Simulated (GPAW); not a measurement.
# Work function of 2H-CrSe2 monolayer at several levels, part 2 of 2

Wanted: work functions and dipole of 2H-CrSe2 monolayer, with the cost of each level. Where a layer proves gapped, the work function hangs on where the smearing puts the Fermi level, and the band edges take its place.

GPAW 26.7.0; GPAW, PAW setups; layer in a repeated cell with vacuum, relaxation of atoms and in-plane cell (the session's first sound run).

So far, upper work function (eV): step 3 (the slab's potential, PBE, GPAW) 4.91; step 4 (revPBE) 4.80; step 5 (GPAW, PAW setups) 5.15; step 6 (LDA) 5.18; step 7 (RPBE) 4.80.

## (8) Self-consistent run: xc = "vdW-DF2"

Level of this step: GPAW, PAW setups; slab in vacuum (GPAW).

The same geometry under vdW-DF2, to see how far the functional moves the levels against the vacuum (the van der Waals functionals take revPBE setups).

The input, run.py:

```python
import json
import numpy as np
from ase import Atoms
from gpaw import GPAW, PW

slab = Atoms(
    ['Se', 'Cr', 'Se'],
    positions=[
        [-0.00000, 1.85339, 7.00000],
        [-0.00000, -0.00000, 8.57473],
        [-0.00000, 1.85339, 10.14948]],
    cell=[[3.21017, -0.0, 0.0], [-1.60508, 2.78008, 0.0], [0.0, 0.0, 17.1495]],
    pbc=[True, True, False])

slab.calc = GPAW(mode=PW(400), xc='vdW-DF2', kpts={'size': (12, 12, 1), 'gamma': True},
                 occupations={'name': 'fermi-dirac', 'width': 0.05}, nbands='160%',
                 convergence={'density': 1e-05}, maxiter=200,
                 poissonsolver={'dipolelayer': 'xy'},
                 symmetry={'tolerance': 1e-3}, txt='slab.txt')
result = {}
energy = slab.get_potential_energy()
fermi = slab.calc.get_fermi_level()
v = slab.calc.get_electrostatic_potential().mean((0, 1)) - fermi
n = slab.calc.get_pseudo_density().mean((0, 1))
L = slab.cell[2, 2]
z = np.arange(len(v)) * L / len(v)
low, high = slab.positions[:, 2].min(), slab.positions[:, 2].max()
below, above = np.interp([low - 4.8, high + 4.8], z, v)
slopes = [np.interp(x, z, np.gradient(v, z)) for x in (low - 4.8, high + 4.8)]
eps = np.array([[slab.calc.get_eigenvalues(k, s) for k in range(len(slab.calc.get_ibz_k_points()))]
                for s in range(slab.calc.get_number_of_spins())]) - fermi
top, bottom = eps[eps < 0].max(), eps[eps > 0].min()
dipole = slab.get_dipole_moment()[2]
print(f'energy {energy:.4f} eV, Fermi level {fermi:.4f} eV, dipole {dipole:.5f} e A')
print(f'potential 4.8 A off the faces, from the Fermi level: lower {below:.4f} eV, upper {above:.4f} eV')
print(f'slope of the potential there: lower {slopes[0]:.5f}, upper {slopes[1]:.5f} eV/A')
print(f'nearest levels on the mesh: {top:.4f} and {bottom:.4f} eV')
print('magnetic moment', round(slab.get_magnetic_moment(), 3))
result.update(energy=energy, fermi=fermi, dipole=dipole, below=below, above=above, slopes=slopes, edges=[top, bottom],
              z=z.tolist(), v=v.tolist(), n=n.tolist(), positions=slab.positions.tolist(),
              forces=slab.get_forces(apply_constraint=False).tolist(), moments=slab.get_magnetic_moments().tolist())
json.dump(result, open('result.json', 'w'))
```

Started as:

```console
OMP_NUM_THREADS=1 OPENBLAS_NUM_THREADS=1 python run.py
```

The log of the run:

```text
energy -194.3059 eV, Fermi level -0.5261 eV, dipole 0.00002 e A
potential 4.8 A off the faces, from the Fermi level: lower 5.2875 eV, upper 5.2925 eV
slope of the potential there: lower -0.00111, upper 0.00111 eV/A
nearest levels on the mesh: -0.3650 and 0.3612 eV
magnetic moment 0.0
```

The job ended after 20 s (1 thread of Arm Neoverse V2, shared host; peak memory 0.27 GiB).

Numbers from this step:

| Item | Value |
| --- | --- |
| dipole along the normal | 2.38e-5 e·Å |
| levels nearest the Fermi level on the mesh | -0.3650, 0.3612 eV from the Fermi level |
| upper work function | 5.292 eV |
| lower work function | 5.288 eV |
| upper ionisation energy | 5.657 eV |

Table of electrostatic potential energy of an electron (without an applied field's), less the Fermi level, planar mean by z:

```tsv
z (Å)	electrostatic potential energy of an electron (without an applied field's), less the Fermi level, planar mean (eV)
0	5.29
2	5.29
4	5.27
6	2.11
8	-6.13
10	-20.0
12	5.00
14	5.29
16	5.29
```

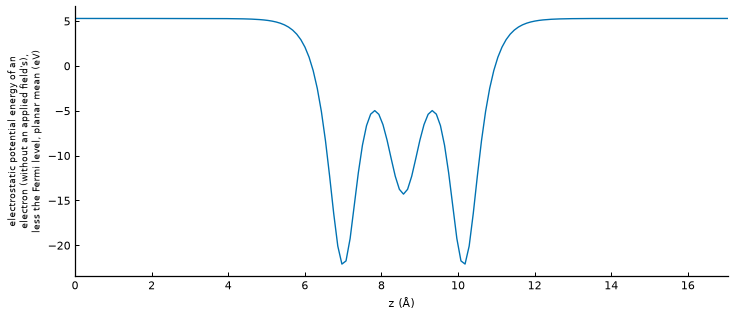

Electrostatic potential energy of an electron (without an applied field's), less the Fermi level, planar mean against z.

The highest filled level lies 0.365 eV under the Fermi level, so the ionisation energy from the upper face is 5.292 + 0.365 = 5.657 eV, against 5.277 eV in the base run.

## (9) Real-space grid: mode = "fd"

A real-space grid is a second complete basis, so it checks the plane-wave result.

Edit run.py of step 8 so:

```diff
@@ -3,3 +3,3 @@
 from ase import Atoms
-from gpaw import GPAW, PW
+from gpaw import GPAW
 
@@ -14,3 +14,3 @@
 
-slab.calc = GPAW(mode=PW(400), xc='vdW-DF2', kpts={'size': (12, 12, 1), 'gamma': True},
+slab.calc = GPAW(mode='fd', h=0.18, xc='PBE', kpts={'size': (12, 12, 1), 'gamma': True},
                  occupations={'name': 'fermi-dirac', 'width': 0.05}, nbands='160%',
```

The log of the run:

```text
energy -17.8256 eV, Fermi level -4.9052 eV, dipole -0.00020 e A
potential 4.8 A off the faces, from the Fermi level: lower 4.9027 eV, upper 4.9076 eV
slope of the potential there: lower -0.00015, upper 0.00015 eV/A
nearest levels on the mesh: -0.3712 and 0.3700 eV
magnetic moment 0.0
```

The job ended after 100 s (1 thread; peak memory 0.34 GiB).

Numbers from this step:

| Quantity | Value |
| --- | --- |
| dipole along the normal | -1.97e-4 e·Å |
| levels nearest the Fermi level on the mesh | -0.3712, 0.3700 eV from the Fermi level |
| upper work function | 4.908 eV |
| lower work function | 4.903 eV |
| upper ionisation energy | 5.279 eV |

The electrostatic potential energy of an electron (without an applied field's), less the Fermi level, planar mean by z:

```tsv
z (Å)	electrostatic potential energy of an electron (without an applied field's), less the Fermi level, planar mean (eV)
0	4.91
1	4.90
2	4.90
3	4.90
4	4.89
5	4.75
6	1.96
7	-22.0
8	-5.96
9	-8.21
10	-20.1
11	0.355
12	4.67
13	4.89
14	4.91
15	4.91
16	4.91
17	4.91
```

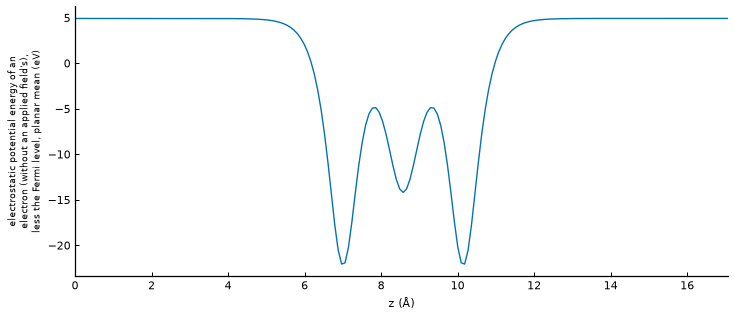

Electrostatic potential energy of an electron (without an applied field's), less the Fermi level, planar mean against z.

The highest filled level lies 0.371 eV under the Fermi level, so the ionisation energy from the upper face is 4.908 + 0.371 = 5.279 eV, against 5.277 eV in the base run.

## (10) Atomic orbitals: mode = "lcao"

Atom-centred orbitals end a few angstrom from the surface, which tests how much the density's tail matters.

Edit run.py of step 9 so:

```diff
@@ -14,4 +14,4 @@
 
-slab.calc = GPAW(mode='fd', h=0.18, xc='PBE', kpts={'size': (12, 12, 1), 'gamma': True},
-                 occupations={'name': 'fermi-dirac', 'width': 0.05}, nbands='160%',
+slab.calc = GPAW(mode='lcao', basis='dzp', h=0.18, xc='PBE', kpts={'size': (12, 12, 1), 'gamma': True},
+                 occupations={'name': 'fermi-dirac', 'width': 0.05}, nbands='120%',
                  convergence={'density': 1e-05}, maxiter=200,
```

The log of the run:

```text
energy -16.8895 eV, Fermi level -4.7404 eV, dipole -0.00020 e A
potential 4.8 A off the faces, from the Fermi level: lower 4.7379 eV, upper 4.7429 eV
slope of the potential there: lower 0.00000, upper 0.00000 eV/A
nearest levels on the mesh: -0.3670 and 0.3606 eV
magnetic moment 0.0
```

The job ended after 37 s (1 thread; peak memory 0.22 GiB).

Numbers from this step:

```
dipole along the normal                    : -1.98e-4 e·Å
levels nearest the Fermi level on the mesh : -0.3670, 0.3606 eV from the Fermi level
upper work function                        : 4.743 eV
lower work function                        : 4.738 eV
upper ionisation energy                    : 5.110 eV
```

The highest filled level lies 0.367 eV under the Fermi level, so the ionisation energy from the upper face is 4.743 + 0.367 = 5.110 eV, against 5.277 eV in the base run.

## (11) Cost and result by level

Times are for 1 thread of Arm Neoverse V2, shared host. The runs compared:

```tsv
no.	run	upper ionisation energy (eV)	time	memory (GiB)
1	pw	5.277	16 s	0.17
2	revPBE	5.170	15 s	0.17
3	optPBE vdW	5.514	21 s	0.27
4	LDA	5.555	21 s	0.16
5	RPBE	5.168	15 s	0.17
6	vdW DF2	5.657	20 s	0.27
7	fd	5.279	100 s	0.34
8	lcao	5.110	37 s	0.22
```

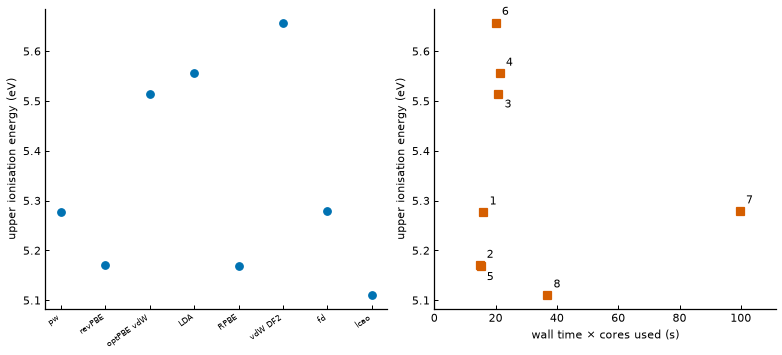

The series as plots; the last panel sets the first result against cost, with the runs numbered as in the table.

## (12) Side by side

Results and costs are gathered.

This step: comparison of work functions, dipole and cost (GPAW 26.7.0).

Ladder, by row:

```tsv
step	code	work function, upper (eV)	work function, lower (eV)	dipole (e Å)	wall time (s)	peak memory (GiB)	threads
pw	GPAW	4.905	4.9	2.28e-5	16.01	0.17	1
revPBE	GPAW	4.799	4.794	2.22e-5	15.05	0.17	1
optPBE-vdW	GPAW	5.146	5.141	2.33e-5	20.87	0.27	1
LDA	GPAW	5.181	5.176	2.59e-5	21.33	0.16	1
RPBE	GPAW	4.797	4.792	2.20e-5	15.09	0.17	1
vdW-DF2	GPAW	5.292	5.287	2.38e-5	20	0.27	1
fd	GPAW	4.908	4.903	-1.97e-4	99.65	0.34	1
lcao	GPAW	4.743	4.738	-1.98e-4	36.85	0.22	1
```

## (13) A changed run

One more run, with changed settings.

This step: GPAW, PAW setups; slab in vacuum (GPAW 26.7.0).

Edit run.py of step 10 so:

```diff
@@ -3,3 +3,3 @@
 from ase import Atoms
-from gpaw import GPAW
+from gpaw import GPAW, PW
 
@@ -14,5 +14,5 @@
 
-slab.calc = GPAW(mode='lcao', basis='dzp', h=0.18, xc='PBE', kpts={'size': (12, 12, 1), 'gamma': True},
-                 occupations={'name': 'fermi-dirac', 'width': 0.05}, nbands='120%',
-                 convergence={'density': 1e-05}, maxiter=200,
+slab.calc = GPAW(mode=PW(400), xc='PBE', kpts={'size': (12, 12, 1), 'gamma': True},
+                 occupations={'name': 'fermi-dirac', 'width': 0.05}, nbands='80%',
+                 convergence={'density': 1e-05}, maxiter=100,
                  poissonsolver={'dipolelayer': 'xy'},
```

The log of the run:

```text
ValueError: Too few bands!  Electrons: 18.0, bands: 80%
```

Wall time 0.79 s (1 thread); peak memory 0.1 GiB.

The program refused the input before any cycle.

The program's message: “ValueError: Too few bands! Electrons: 18.0, bands: 80%”

The change that led to it: nbands = "80 % of the filled bands".

## (14) Summary of results

```json
{
  "work function, both faces (Fermi level placed in the gap by the smearing)": "4.91 eV",
  "ionisation energy from the upper face (highest filled level on the mesh)": "5.28 eV",
  "electron affinity from the upper face (lowest empty Kohn-Sham level on the mesh)": "4.53 eV",
  "dipole along the normal": "2.3e-5 e Å, near the numerical noise"
}
```

**Reading.** With plane waves and PBE the ionisation energy from the upper face is 5.28 eV and the Kohn-Sham electron affinity 4.53 eV. The levels nearest the Fermi level on the mesh lie 0.742 eV apart, so the slab is gapped there: the smearing puts the Fermi level inside the gap, and from either face the ionisation energy is the work function plus 0.37 eV. Both are Kohn-Sham levels on the mesh, and semilocal gaps are too small, so the affinity tends to come out too large and the ionisation energy too small. Work functions of a gapped slab move with the place of the Fermi level in the gap; over the runs without a planted fault the highest filled level on the mesh lies 5.11 (lcao) to 5.66 eV (vdW-DF2) under the upper vacuum level. The runs had no spin polarisation, so a magnetic state, which thin layers of d-metal atoms can have, wasn't tested. The layer's cell and atoms come from the relaxation; spin-orbit coupling and temperature are left out.

[Logs are printed without paths, hosts, clocks, repeated set-up lines and the standing remarks that a program may print on its own settings, such as how far it seeks lower states.]

[Hosts, paths, dates, database ids (printed as entryN), source tags and the programs' standing remarks are cut or masked in the printed files.]
